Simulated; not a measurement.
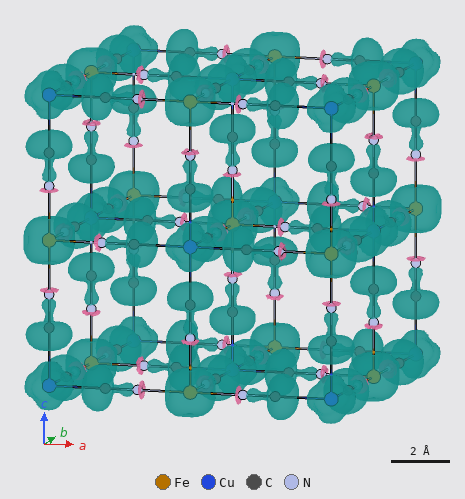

Figure. FeCuC6N6. Isosurfaces of the spin density (up minus down) at +0.04 (teal) and −0.04 e/Å³ (pink), seen slightly off an axis. Sticks mark near contacts.

Space group Fm-3m; a structure generated by program, which may or may not match a known phase; spin-polarised.

Method: DFT PBE, scalar-relativistic, plane waves, PAW.

In a PAW calculation such maps are meaningful between the atoms, not at the nuclei.

Question: Describe the spin distribution.

Answer: The largest spin moments sit on Fe: +0.8 μB (×4); Cu: +0.8 μB (×4) in one cell of 56 atoms, with smaller moments on other sites: C (up to +0.07 μB): parallel main moments (a ferromagnetic arrangement) in this solution. The cell of the calculation (14 atoms) carries 2.8 μB of net spin moment.

Timing: the PBE cell relaxation behind this (14 atoms in its input) needed 53 s of wall time on one thread of AMD EPYC 9R45 (Zen 5), with a peak memory of 0.91 GiB. The host was shared with other jobs. The program was a development build.
